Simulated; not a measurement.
**Run report: GaSb2, single-point calculation**

System: GaSb2 (6 atoms in the cell).
Method: DFT, PBE, plane waves, norm-conserving potentials, no spin polarisation.

The structure was made by swapping elements on the sites of another compound; it need not be a known phase. Figures and captions count atoms from 1; the log counts them from 0 in places.

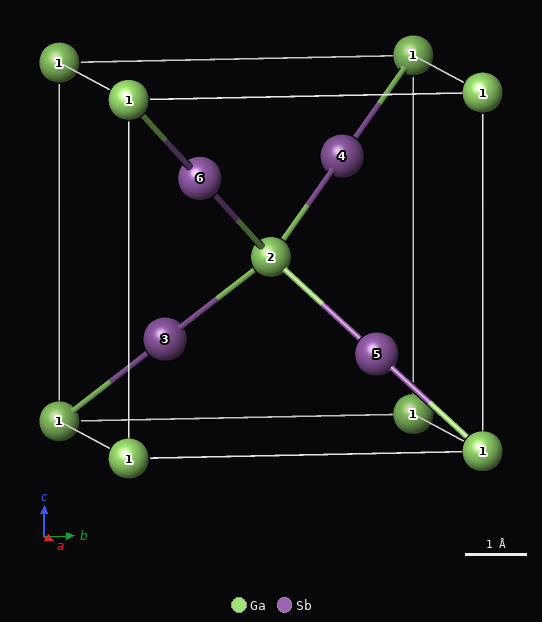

Figure 1. The structure (ball-and-stick view of the cell of the calculation, seen slightly off an axis; atoms are numbered from 1 in the order of the input). Near neighbours in the crystal (not all of them lie inside the picture): Ga has 4 Sb at 2.59 Å; Sb has 2 Ga at 2.59 Å.

**Key numbers**

| quantity | value |
| --- | --- |
| outcome | converged |
| space group (tolerance 0.01 Å) | Pn-3m (224) |
| electrons treated | 86 |
| free energy | −13818.3770 eV |
| Fermi energy | 6.262 eV |
| gap on the k-point mesh | none (metallic) |
| pressure | −3.29 GPa |
| largest force (length of the vector) | under 0.001 eV/Å |
| hardware | 1 thread of Intel Xeon (Granite Rapids), 192 GiB of memory available, shared host |
| wall time | 13 s |
| peak memory | 0.46 GiB |

**Remarks**

Settings chosen away from the usual ones: hamiltonian.pseudopotentials set to {"kind": "nc"}; scf.convergence.dr2_threshold set to 1e-11. These settings are looser than, or depart from, a standard set-up, so the numbers are not reference values for this system. Warnings of the run: the cutoff is below the recommended one.

**Input file**
```yaml
crystal:
  lattice:
    - [5.9712652969, 0.0, 0.0]
    - [0.0, 5.9712652969, 0.0]
    - [0.0, 0.0, 5.9712652969]
  atoms:
    - { symbol: Ga, position: [0.0, 0.0, 0.0] }
    - { symbol: Ga, position: [0.5, 0.5, 0.5] }
    - { symbol: Sb, position: [0.25, 0.25, 0.25] }
    - { symbol: Sb, position: [0.25, 0.75, 0.75] }
    - { symbol: Sb, position: [0.75, 0.75, 0.25] }
    - { symbol: Sb, position: [0.75, 0.25, 0.75] }
basis:
  ecutwfc: 420
kpoints:
  mp_grid: { grid: [6, 6, 6] }
hamiltonian:
  xc: pbe
  pseudopotentials: { kind: nc }
scf:
  occupations: { method: gaussian, width: 0.1 }
  convergence: { dr2_threshold: 1.0e-11 }
output:
  forces: true
  eigenvalues: true
  stress: true
```

Launch command:
```bash
dft run input.yaml --threads 1 --pin off --max-ram 2560MiB --backend cpu --events-out ev --progress --plain --runs-dir out
```

**Output**
```
Warning: basis.ecutwfc = 420 eV is below the records' recommended 1088.45545 eV, and the density's cutoff is lower with it unless basis.ecutrho_ratio is high enough to keep the records' density cutoff: compare with a run at a higher cutoff
Engine: dft, x86_64-unknown-linux-gnu
Pseudopotentials: kind: nc
Pseudopotential: Ga, nc, valence charge 13, recommended cutoff 1088.45545 eV (normal), Ga.nc.paw
Pseudopotential: Sb, nc, valence charge 15, recommended cutoff 1088.45545 eV (normal), Sb.nc.paw
Functional definition: PBE
  parameter kappa = 0.804
  parameter beta = 0.06672455060314922
  exchange = pbe_x(kappa = kappa, mu = beta*pi^2/3)
  correlation = pbe_c(beta = beta)
Crystal: 6 atoms, lattice volume = 212.911 Å³
Basis set: ecut = 420 eV, 4139 PW (Γ), exchange–correlation on 80×80×80 points (8 copies of the dense FFT grid, shifted against one another)
Bands: 52, of which v1, the nominal top of the filled ones, is band 43 counted from 1 (42 counted from 0)
Symmetry: 48 space group operations
Space group: Pn-3m (ITA 224), of the structure as read, at distance tolerance 6.0e-5 Å
k-points: 20 of 216
Non-local potential: Ga, projectors of the file, l = 0: 2, l = 1: 2, l = 2: 2
Non-local potential: Sb, projectors of the file, l = 0: 3, l = 1: 3, l = 2: 2, l = 3: 2
Initial density: superposition of atomic densities (chi_scale 0.1, normalization cell, long waves kept (reshape's long-wave potential 0.00 eV rms))
Initial wavefunctions: pseudopotential atomic-orbital guess
Functional: x = pbe(κ = 0.804, μ = 0.2195149727645171), c = pbe(β = 0.06672455060314922)
SCF iter   1: F=—  HF=-13910.967593 eV  |F-HF|=—  |Δ(HF+E_count)|=         —  Δρ=5.15e-1  dr2=1.77e2  ethr=3.10e-3  ⟨swp⟩=17.2  Hψ=7764  notcnv=0
preconditioner: auto → LDOS  [metal: Δε(μ)=0.049 eV  Ē_g=14.842 eV  σ=0.100 eV  W_gap=0.27  n_scr=32 (ndim 8)  ℏωp=23.6 eV  f_vac=0.042  D(μ)=6.01/eV (n_scr^D=32)  β→1.0]
SCF iter   2: F=—  HF=-13818.032029 eV  |F-HF|=—  |Δ(HF+E_count)|=    9.29e1  Δρ=6.73e-2  dr2=2.25e0  ethr=3.10e-3  ⟨swp⟩=6.3  Hψ=3510  notcnv=0  defer=45
SCF iter   3: F=—  HF=-13818.372153 eV  |F-HF|=—  |Δ(HF+E_count)|=   3.40e-1  Δρ=7.68e-3  dr2=3.88e-2  ethr=2.61e-3  ⟨swp⟩=3.9  Hψ=1957  notcnv=0  defer=48
SCF iter   4: F=—  HF=-13818.373377 eV  |F-HF|=—  |Δ(HF+E_count)|=   1.22e-3  Δρ=2.33e-3  dr2=3.61e-3  ethr=4.51e-5  ⟨swp⟩=3.0  Hψ=2343  notcnv=0  defer=48
SCF iter   5: F=—  HF=-13818.372394 eV  |F-HF|=—  |Δ(HF+E_count)|=   9.83e-4  Δρ=4.40e-4  dr2=2.78e-4  ethr=4.20e-6  ⟨swp⟩=3.2  Hψ=2306  notcnv=0  defer=48
SCF iter   6: F=—  HF=-13818.372313 eV  |F-HF|=—  |Δ(HF+E_count)|=   8.08e-5  Δρ=6.94e-5  dr2=1.02e-5  ethr=3.23e-7  ⟨swp⟩=2.9  Hψ=2145  notcnv=0  defer=48
SCF iter   7: F=—  HF=-13818.377039 eV  |F-HF|=—  |Δ(HF+E_count)|=   4.73e-3  Δρ=2.37e-5  dr2=7.40e-7  ethr=1.19e-8  ⟨swp⟩=3.0  Hψ=2119  notcnv=0  defer=48
SCF iter   8: F=—  HF=-13818.377039 eV  |F-HF|=—  |Δ(HF+E_count)|=   4.94e-9  Δρ=1.29e-5  dr2=2.09e-7  ethr=8.60e-10  ⟨swp⟩=2.0  Hψ=1305  notcnv=0  defer=48
SCF iter   9: F=—  HF=-13818.377039 eV  |F-HF|=—  |Δ(HF+E_count)|=   7.23e-9  Δρ=4.78e-7  dr2=3.54e-10  ethr=2.43e-10  ⟨swp⟩=2.8  Hψ=1309  notcnv=0  defer=48
SCF iter  10: F=—  HF=-13818.377039 eV  |F-HF|=—  |Δ(HF+E_count)|=   1.27e-9  Δρ=1.43e-7  dr2=8.42e-11  ethr=1.00e-12  ⟨swp⟩=4.5  Hψ=2554  notcnv=0  defer=48
SCF iter  11: F=—  HF=-13818.377039 eV  |F-HF|=—  |Δ(HF+E_count)|=  1.82e-12  Δρ=7.79e-8  dr2=1.84e-11  ethr=1.00e-12  ⟨swp⟩=1.4  Hψ=1006  notcnv=0  defer=48
SCF iter  12: F=-13818.377039 eV  HF=-13818.377039 eV  |F-HF|=0.00e0  |Δ(HF+E_count)|=  1.82e-12  Δρ=9.65e-9  dr2=2.20e-13  ethr=1.00e-12  ⟨swp⟩=25.2  Hψ=7806  notcnv=0
SCF 1 converged in 12 iterations: F = -13818.377039 eV  dr2 = 2.20e-13
```

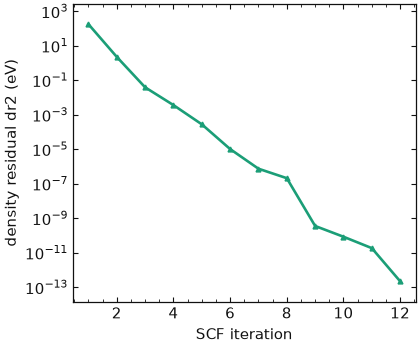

Figure 2. Convergence of the self-consistent field: density residual dr2 against the SCF iteration. The residual falls at every step.

```
SCF converged after 12 iterations
Free energy (F): -13818.377039 eV
Harris-Foulkes:  -13818.377039 eV  (|F-HF|=0.00e0)
Internal energy: -13818.346316 eV  (E = F + TS)
E sigma→0 (E₀):  -13818.361678 eV
Entropy (-TS):   -0.030723 eV (-5.120 meV/atom)
Fermi energy:    6.261628 eV
--- Per-component energies (eV) ---
  E_band       = -940.709556
  E_kinetic    = 8265.854741
  E_local      = -9570.174476  (includes V_loc(G=0)·N_el)
  E_nonlocal   = -5554.050999
  E_hartree    = 4030.607357
  E_xc         = -3777.880998
  E_vxc        = -2143.553511  (∫ρ·V_xc dr)
  E_ewald      = -7212.701943
  E_smearing   = -0.030723  (= −TS)
  E_closure    = 0.000000  (closes the sum)
  Σ components = -13818.377039   (vs F -13818.377039, Δ=0.00e0)
--- Forces (eV/Å), atoms counted from 1 ---
  atom   1  Ga     0.00000000     0.00000000     0.00000000
  atom   2  Ga     0.00000000     0.00000000     0.00000000
  atom   3  Sb     0.00000000    -0.00000000     0.00000000
  atom   4  Sb     0.00000000    -0.00000000     0.00000000
  atom   5  Sb     0.00000000    -0.00000000     0.00000000
  atom   6  Sb     0.00000000    -0.00000000    -0.00000000
  max |Σ_I F_I| component: 4.63e-18 eV/Å
--- Stress (GPa, compression-positive) ---
       -3.290255      -0.000000      -0.000000
       -0.000000      -3.290255       0.000000
       -0.000000       0.000000      -3.290255
  P = ⅓ Tr σ = -3.2903 GPa (-32.903 kbar)
--- Band table (eV; the first three rows and the last of 20) ---
  k-point 0: bands = ["-20.0337", "-20.0337", "-20.0337", "-19.9345", "-19.9345", "-19.9345", "-19.5943", "-19.5943", "-19.5943", "-19.5830", "-19.5830", "-19.5830", "-19.0907", "-19.0907", "-18.8049", "-18.8049", "-18.8049", "-18.7619", "-18.7016", "-18.7016", "-10.0420", "-10.0420", "-10.0420", "-9.5260", "-9.5260", "-9.4043", "-9.4043", "-9.4043", "-9.0937", "-9.0937", "-5.2845", "-3.3197", "-3.3197", "-3.3197", "-1.6852", "3.1995", "3.6631", "3.6631", "3.6631", "4.0371", "4.0371", "6.2785", "6.2785", "6.2785", "7.5980", "7.5980", "7.5980", "8.5155", "8.5155", "8.5155", "10.9912", "11.6104"]
  k-point 1: bands = ["-20.1922", "-20.1922", "-19.9964", "-19.9964", "-19.8285", "-19.7535", "-19.5860", "-19.5678", "-19.5678", "-19.2665", "-19.2106", "-19.1633", "-18.9635", "-18.9501", "-18.9501", "-18.8994", "-18.8994", "-18.8629", "-18.8220", "-18.7635", "-9.9320", "-9.7838", "-9.7838", "-9.6502", "-9.6502", "-9.4597", "-9.4592", "-9.3019", "-9.2940", "-9.0577", "-5.2036", "-3.5923", "-3.3069", "-3.3069", "-1.3531", "2.2405", "3.6527", "3.6527", "4.1373", "4.1797", "4.6118", "6.0197", "6.1740", "6.1740", "7.2737", "7.3146", "7.3146", "8.5397", "9.0953", "9.0953", "11.1055", "11.5080"]
  k-point 2: bands = ["-19.9940", "-19.9940", "-19.8442", "-19.8442", "-19.7236", "-19.6516", "-19.6329", "-19.6329", "-19.3599", "-19.2862", "-19.2293", "-19.1808", "-19.1639", "-19.1639", "-19.1258", "-19.0768", "-19.0768", "-18.8461", "-18.6767", "-18.6276", "-9.8152", "-9.8152", "-9.7115", "-9.6859", "-9.6009", "-9.6009", "-9.3502", "-9.3215", "-9.2587", "-9.1673", "-4.9642", "-4.0979", "-3.2986", "-3.2986", "-0.6519", "1.1737", "3.6290", "3.6290", "4.4434", "4.5836", "5.4241", "5.4753", "6.1437", "6.1437", "6.8317", "6.8317", "6.8730", "8.2705", "10.2160", "10.2160", "10.8267", "12.1884"]
  k-point 19: bands = ["-20.3030", "-20.3030", "-20.3030", "-20.2682", "-20.2682", "-20.2622", "-20.2622", "-20.2622", "-20.2232", "-20.2136", "-20.2136", "-20.2136", "-19.4564", "-19.4564", "-19.4564", "-19.4183", "-19.4183", "-19.3982", "-19.3982", "-19.3982", "-10.2181", "-10.2181", "-10.1815", "-10.1815", "-10.0184", "-10.0184", "-10.0184", "-9.9580", "-9.9580", "-9.9580", "-4.6893", "-3.5647", "-3.5647", "-3.5647", "-1.8199", "2.5670", "2.5670", "2.5670", "3.4933", "5.6779", "5.6779", "5.6779", "7.1900", "7.1900", "7.2928", "7.2928", "7.2928", "9.3661", "9.3661", "9.3661", "11.3059", "11.9124"]
```
